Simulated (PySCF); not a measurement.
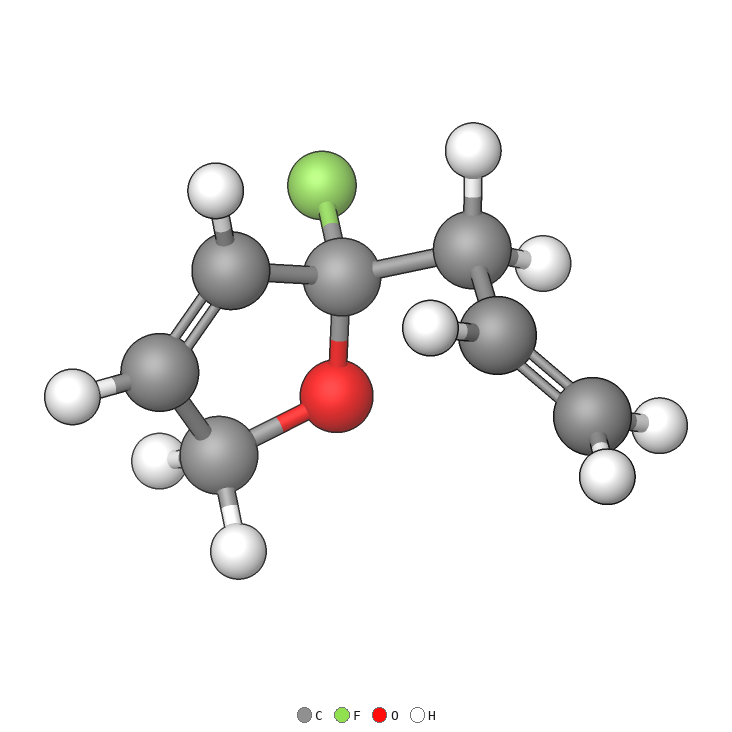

The picture shows a molecular structure as a ball-and-stick model. Double and triple bonds are drawn as two and three sticks.

Geometry: an end point of a reaction path computed with GFN2-xTB.

Description:

Formula C7H9FO. Its SMILES string is `C=CC[C@]1(F)C=CCO1`. Independent rings (smallest set): 1 of 5 members. Among its groups: ether, alkene, C–F bond. Coordination: 4 C trigonal planar; 3 C tetrahedral; 1 O bent.

Time and hardware: the PBE0/pcSseg-1 NMR shielding run behind this (18 atoms in its input) needed 30 s of wall time on one thread (processor not recorded).
